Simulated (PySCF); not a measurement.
**C₇H₈N₂: runs on many settings**

Which settings matter for C₇H₈N₂ (`[H]/N=C\C=C/[C@H](C#N)C=C`)?

Computed with PySCF 2.14.0, with density-fitted response routines of our own, on a single molecule in the gas phase. Atoms count from 0, in the outputs and in this text.

## Step 1: Starting geometry

17 atoms, charge 0, multiplicity 1; geometry from: GFN2-xTB.

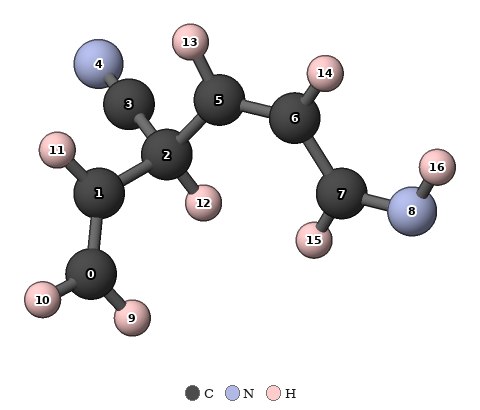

As it starts; carbon dark grey, nitrogen light blue, hydrogen pink, atoms numbered.

## Step 2: Ultraviolet spectrum: revPBE/STO-3G

What the job is given:

```
{"job": {"kind": "uv", "xc": "revPBE", "basis": "STO-3G", "nstates": 1, "ntriplets": 2, "tda": false, "scf": {"conv": 1e-07}}, "charge": 0, "multiplicity": 1}
C     -2.328710    -0.030018    -0.871018
C     -1.785207    -0.286842     0.301990
C     -0.601427     0.474742     0.856169
C     -0.971177     1.050090     2.132481
N     -1.268050     1.484451     3.146508
C      0.545061    -0.479179     1.060486
C      1.619806    -0.595838     0.280525
C      1.913645     0.179810    -0.915770
N      2.916518     0.052600    -1.669150
H     -1.967059     0.756916    -1.512753
H     -3.163788    -0.599514    -1.240628
H     -2.158881    -1.079384     0.935568
H     -0.333226     1.290177     0.178242
H      0.433145    -1.135196     1.915073
H      2.363708    -1.343449     0.533980
H      1.204329     0.946533    -1.211689
H      3.574315    -0.673869    -1.383695
```

Method: TDDFT revPBE/STO-3G, vertical, gas phase, core orbitals frozen in the response.

On the command line:

```sh
OMP_NUM_THREADS=1 python probes_run.py task.json out
```

The driver reads the jobs from task.json and runs them one after another.

Log:

```text
final grid: 143416 points
cycle   1  E = -375.9909075697  dE =  1.424e+00  |g| = 6.241e-01  |ddm| = 5.876e+00
cycle   2  E = -375.1842856941  dE =  8.066e-01  |g| = 1.741e+00  |ddm| = 2.612e+00
cycle   3  E = -376.0947993962  dE = -9.105e-01  |g| = 1.938e-01  |ddm| = 2.060e+00
cycle   4  E = -376.1029497224  dE = -8.150e-03  |g| = 9.830e-02  |ddm| = 2.867e-01
cycle   5  E = -376.1057073095  dE = -2.758e-03  |g| = 2.441e-02  |ddm| = 1.362e-01
cycle   6  E = -376.1058453302  dE = -1.380e-04  |g| = 1.082e-02  |ddm| = 3.591e-02
cycle   7  E = -376.1058826050  dE = -3.727e-05  |g| = 3.582e-03  |ddm| = 1.786e-02
cycle   8  E = -376.1058864488  dE = -3.844e-06  |g| = 9.510e-04  |ddm| = 4.914e-03
cycle   9  E = -376.1058866593  dE = -2.105e-07  |g| = 4.925e-04  |ddm| = 1.509e-03
cycle  10  E = -376.1058867269  dE = -6.751e-08  |g| = 1.271e-04  |ddm| = 6.639e-04
converged SCF energy = -376.1058867269

Static polarisability (au): isotropic 49.146, principal 28.142 46.226 73.069

Singlet excitations
state   eV       nm        f      main configurations
  1   3.7616    329.6   0.00096   H->L 0.98

Triplet excitations (Tamm-Dancoff, eV): 2.8748 3.8309
```

Wall time 11 s (1 thread of Arm Neoverse V2, shared host); peak memory 0.39 GiB.

Frontier orbitals and where they lie:

| orbital | eV | atoms |
| --- | --- | --- |
| HOMO−3 | -6.17 | N4 82 %, C3 6 % |
| HOMO−2 | -5.43 | C0 38 %, C1 35 %, N4 10 % |
| HOMO−1 | -4.93 | C5 31 %, C6 24 %, N8 23 % |
| HOMO | -3.43 | N8 84 %, C6 6 % |
| LUMO | -0.12 | C5 32 %, N8 30 %, C6 16 % |
| LUMO+1 | 1.48 | C0 42 %, C1 38 %, N4 7 % |
| LUMO+2 | 2.78 | N4 43 %, C3 42 % |

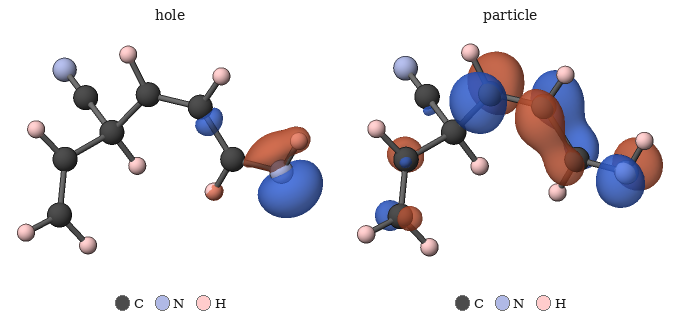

Leading natural transition orbitals of singlet state 1: the electron leaves the hole (left) for the particle orbital (right).

Further results of this job:

| property | computed |
| --- | --- |
| dipole moment (D) | 2.48 |
| polarisability (Å³) | 7.28 |
| HOMO–LUMO gap (eV) | 3.30 |
| −ε(HOMO) (eV) | 3.43 |

Orbitals, density, ELF and potential are computed afterwards from the orbital file.

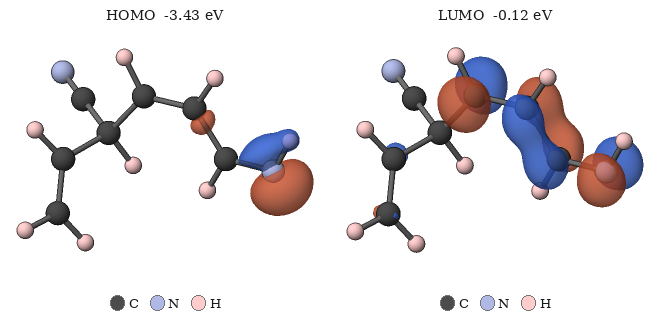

revPBE/STO-3G orbitals near the gap, drawn at the value that encloses 70 % of each; the two colours are the two signs.

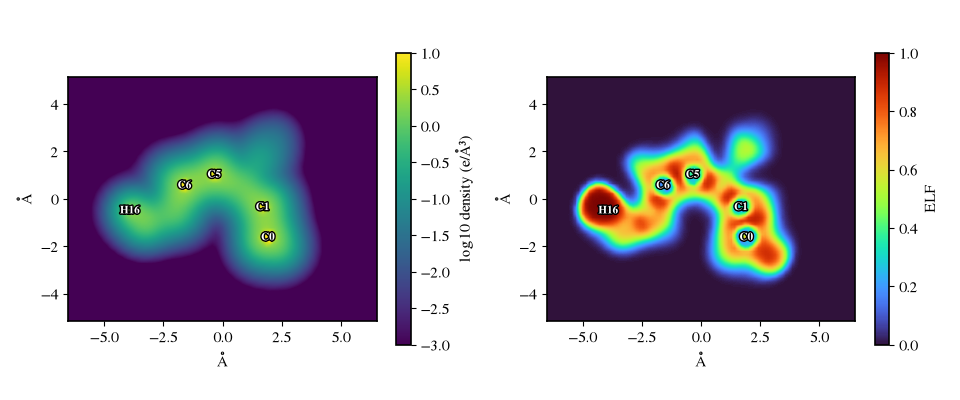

Density (left) and ELF (right) in a plane through or near 5 of the atoms.

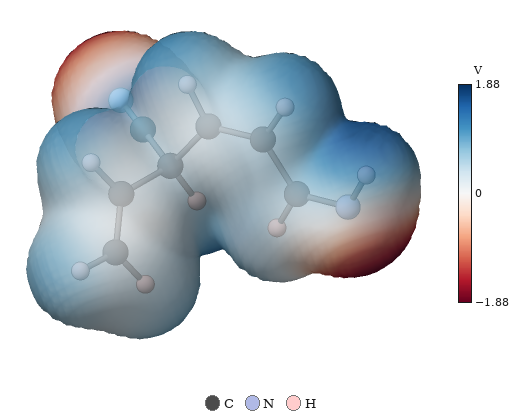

Electrostatic potential on the surface of density 0.002 e/bohr³; red is low, blue high. It runs from -1.88 V near N8 to 1.42 V near H16.

## Step 3: Excited states and response: revPBE/def2-SVPD

Same as in step 2 but for these lines:

```diff
@@ -1,2 +1,2 @@
-{"job": {"kind": "uv", "xc": "revPBE", "basis": "STO-3G", "nstates": 1, "ntriplets": 2, "tda": false, "scf": {"conv": 1e-07}}, "charge": 0, "multiplicity": 1}
+{"job": {"kind": "uv", "xc": "revPBE", "basis": "def2-SVPD", "nstates": 6, "ntriplets": 2, "tda": false, "scf": {"guess": "huckel"}}, "charge": 0, "multiplicity": 1}
 C     -2.328710    -0.030018    -0.871018
```

With the program's defaults for keys left out, this is: TDDFT revPBE/def2-SVPD, vertical, gas phase, core orbitals frozen in the response.

Log:

```text
final grid: 143416 points
cycle   1  E = -366.2397837119  dE =  9.792e+00  |g| = 5.983e+00  |ddm| = 2.076e+01
cycle   2  E = -251.9018796220  dE =  1.143e+02  |g| = 1.265e+01  |ddm| = 3.956e+02
cycle   3  E = -373.3943997271  dE = -1.215e+02  |g| = 3.993e+00  |ddm| = 3.993e+02
cycle   4  E = -307.9068534717  dE =  6.549e+01  |g| = 1.083e+01  |ddm| = 8.819e+01
cycle   5  E = -364.4444317577  dE = -5.654e+01  |g| = 5.037e+00  |ddm| = 9.547e+01
cycle   6  E = -379.4649068387  dE = -1.502e+01  |g| = 1.982e+00  |ddm| = 1.179e+02
cycle   7  E = -378.1968010332  dE =  1.268e+00  |g| = 2.268e+00  |ddm| = 8.624e+00
cycle   8  E = -380.4463597949  dE = -2.250e+00  |g| = 7.298e-01  |ddm| = 6.830e+00
cycle   9  E = -380.4475490752  dE = -1.189e-03  |g| = 7.644e-01  |ddm| = 3.329e+00
cycle  10  E = -380.5003559711  dE = -5.281e-02  |g| = 6.316e-01  |ddm| = 2.040e+00
cycle  11  E = -380.6058644010  dE = -1.055e-01  |g| = 1.268e-01  |ddm| = 1.455e+00
cycle  12  E = -380.6088242897  dE = -2.960e-03  |g| = 7.563e-02  |ddm| = 4.154e-01
cycle  13  E = -380.6100583755  dE = -1.234e-03  |g| = 2.715e-02  |ddm| = 2.007e-01
cycle  14  E = -380.6102263233  dE = -1.679e-04  |g| = 8.117e-03  |ddm| = 7.485e-02
cycle  15  E = -380.6102403931  dE = -1.407e-05  |g| = 2.539e-03  |ddm| = 1.686e-02
cycle  16  E = -380.6102419783  dE = -1.585e-06  |g| = 8.570e-04  |ddm| = 9.002e-03
cycle  17  E = -380.6102421382  dE = -1.599e-07  |g| = 4.723e-04  |ddm| = 2.579e-03
cycle  18  E = -380.6102421453  dE = -7.106e-09  |g| = 4.183e-04  |ddm| = 2.363e-03
cycle  19  E = -380.6102421934  dE = -4.817e-08  |g| = 3.473e-05  |ddm| = 1.100e-03
cycle  20  E = -380.6102421935  dE = -2.660e-11  |g| = 3.363e-05  |ddm| = 1.956e-04
cycle  21  E = -380.6102421937  dE = -2.748e-10  |g| = 8.136e-06  |ddm| = 9.669e-05
converged SCF energy = -380.6102421937

Static polarisability (au): isotropic 100.421, principal 72.702 95.722 132.840

Singlet excitations
state   eV       nm        f      main configurations
  1   3.7319    332.2   0.00129   H->L 0.99
  2   4.5262    273.9   0.03300   H-2->L 0.61, H-1->L 0.36
  3   4.8113    257.7   0.00059   H->L+1 0.99
  4   5.2859    234.6   0.21166   H-1->L 0.35, H-1->L+1 0.27, H-2->L 0.21
  5   5.4945    225.7   0.00401   H-3->L 0.93
  6   5.5887    221.8   0.01746   H-4->L 0.59, H-1->L+1 0.27

Triplet excitations (Tamm-Dancoff, eV): 3.1472 3.3947
```

Wall time 64 s (1 thread of Arm Neoverse V2, shared host); peak memory 0.76 GiB.

Key values: HOMO -6.29 eV, LUMO -2.81 eV; lowest singlet 3.73 eV.

## Step 4: Nuclear shieldings: PBE0/pcseg-1

Same as in step 3 but for these lines:

```diff
@@ -1,2 +1,2 @@
-{"job": {"kind": "uv", "xc": "revPBE", "basis": "def2-SVPD", "nstates": 6, "ntriplets": 2, "tda": false, "scf": {"guess": "huckel"}}, "charge": 0, "multiplicity": 1}
+{"job": {"kind": "nmr", "xc": "PBE0", "basis": "pcseg-1", "pop": false}, "charge": 0, "multiplicity": 1}
 C     -2.328710    -0.030018    -0.871018
```

Method: GIAO PBE0/pcseg-1 NMR shielding, non-relativistic, gas phase.

Log:

```text
coarse grid: 14688 points
cycle   1  E = -380.3123396109  dE =  1.333e+00  |g| = 5.365e-01  |ddm| = 4.395e+00
cycle   2  E = -380.1051354071  dE =  2.072e-01  |g| = 1.109e+00  |ddm| = 1.864e+00
cycle   3  E = -380.3817380228  dE = -2.766e-01  |g| = 1.401e-01  |ddm| = 1.210e+00
cycle   4  E = -380.3861229404  dE = -4.385e-03  |g| = 5.438e-02  |ddm| = 1.766e-01
cycle   5  E = -380.3866484303  dE = -5.255e-04  |g| = 2.725e-02  |ddm| = 6.316e-02
cycle   6  E = -380.3868177430  dE = -1.693e-04  |g| = 4.336e-03  |ddm| = 3.157e-02
cycle   7  E = -380.3868220504  dE = -4.307e-06  |g| = 1.436e-03  |ddm| = 6.256e-03
final grid: 143416 points
cycle   8  E = -380.4388789771  dE = -3.848e-05  |g| = 7.279e-03  |ddm| = 3.874e-02
cycle   9  E = -380.4388764736  dE =  2.504e-06  |g| = 8.029e-03  |ddm| = 1.605e-02
cycle  10  E = -380.4388927893  dE = -1.632e-05  |g| = 1.883e-03  |ddm| = 8.984e-03
cycle  11  E = -380.4388936960  dE = -9.067e-07  |g| = 2.652e-04  |ddm| = 2.011e-03
cycle  12  E = -380.4388937055  dE = -9.526e-09  |g| = 1.947e-04  |ddm| = 4.158e-04
cycle  13  E = -380.4388937132  dE = -7.686e-09  |g| = 6.191e-05  |ddm| = 2.052e-04
cycle  14  E = -380.4388937141  dE = -8.873e-10  |g| = 1.004e-05  |ddm| = 7.165e-05
converged SCF energy = -380.4388937141

GIAO shielding tensors (ppm)
atom      isotropic    diamagn.    paramagn.     s11        s22        s33       span
  0 C       72.977     254.213    -181.236    -30.854     80.143    169.641    200.495
  1 C       57.669     255.733    -198.064    -58.553     72.480    159.080    217.633
  2 C      155.498     242.909     -87.411    139.874    154.024    172.595     32.721
  3 C       79.129     263.050    -183.920    -30.146    -26.868    294.402    324.549
  4 N      -10.943     337.112    -348.055   -168.636   -151.041    286.847    455.483
  5 C       56.905     257.764    -200.858    -47.576     60.771    157.522    205.098
  6 C       60.924     254.689    -193.765    -28.261     70.214    140.820    169.081
  7 C       31.744     254.051    -222.307    -80.169     33.205    142.195    222.364
  8 N      -88.413     318.907    -407.320   -416.845    -89.632    241.238    658.083
  9 H       26.165      31.540      -5.375     22.716     25.480     30.300      7.584
 10 H       26.255      28.247      -1.992     23.807     25.142     29.816      6.009
 11 H       25.930      31.076      -5.146     24.240     24.775     28.776      4.536
 12 H       27.565      31.076      -3.511     24.997     26.774     30.923      5.925
 13 H       25.818      32.164      -6.346     23.682     24.144     29.628      5.946
 14 H       26.118      32.236      -6.118     23.898     24.767     29.688      5.791
 15 H       23.366      32.221      -8.855     20.588     21.246     28.264      7.676
 16 H       20.779      32.001     -11.222     10.345     25.474     26.517     16.172
```

Wall time 22 s (1 thread of Arm Neoverse V2, shared host); peak memory 0.74 GiB.

The references, computed at this level on geometries of the same kind, shield at (ppm): ¹H TMS 31.87, ¹³C TMS 197.0, ¹⁵N NH3 270.9. Their shielding less the atom's gives the shift. The references are single molecules in the gas phase, so shifts against H2O, NH3, PH3, H3PO4 or CFCl3 are not on the usual liquid scales and can be off by tens of ppm.

| atoms | environment | σ (ppm) | δ (ppm) |
| --- | --- | --- | --- |
| C7 | carbon bonded to C, N, H | 31.7 | 165.2 |
| C5 | carbon bonded to 2 C, H | 56.9 | 140.1 |
| C1 | carbon bonded to 2 C, H | 57.7 | 139.3 |
| C6 | carbon bonded to 2 C, H | 60.9 | 136.0 |
| C0 | carbon bonded to C, 2 H | 73.0 | 124.0 |
| C3 | carbon bonded to C, N | 79.1 | 117.8 |
| C2 | carbon bonded to 3 C, H | 155.5 | 41.5 |
| H16 | hydrogen on a nitrogen bonded to C | 20.78 | 11.09 |
| H15 | hydrogen on a carbon bonded to C, N | 23.37 | 8.51 |
| H13 | hydrogen on a carbon bonded to 2 C | 25.82 | 6.06 |
| H11 | hydrogen on a carbon bonded to 2 C | 25.93 | 5.94 |
| H14 | hydrogen on a carbon bonded to 2 C | 26.12 | 5.76 |
| H9 | hydrogen on a carbon bonded to C | 26.17 | 5.71 |
| H10 | hydrogen on a carbon bonded to C | 26.26 | 5.62 |
| H12 | hydrogen on a carbon bonded to 3 C | 27.56 | 4.31 |
| N8 | nitrogen bonded to C, H | -88.4 | 359.3 |
| N4 | nitrogen bonded to C | -10.9 | 281.9 |

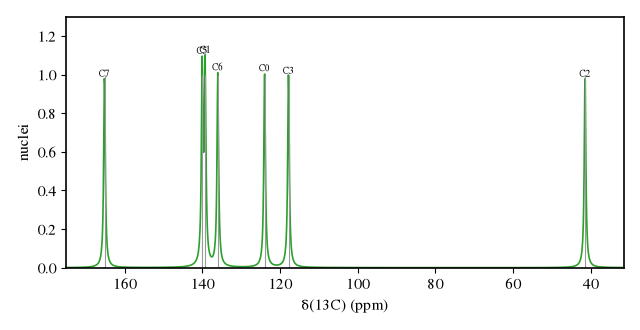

¹³C lines at the computed shifts, without couplings. Lines are broadened to a width of 0.50 ppm (Lorentzian).

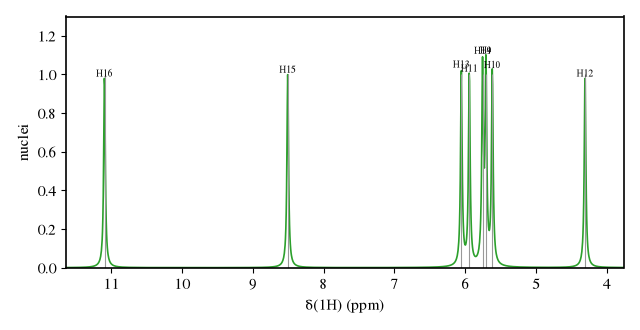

¹H lines at the computed shifts, without couplings. Lines are broadened to a width of 0.03 ppm (Lorentzian).

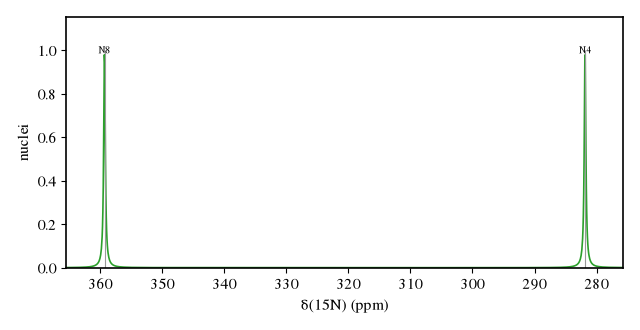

¹⁵N lines at the computed shifts, without couplings. Lines are broadened to a width of 0.31 ppm (Lorentzian).

(Part 1 of 2 ends here.)
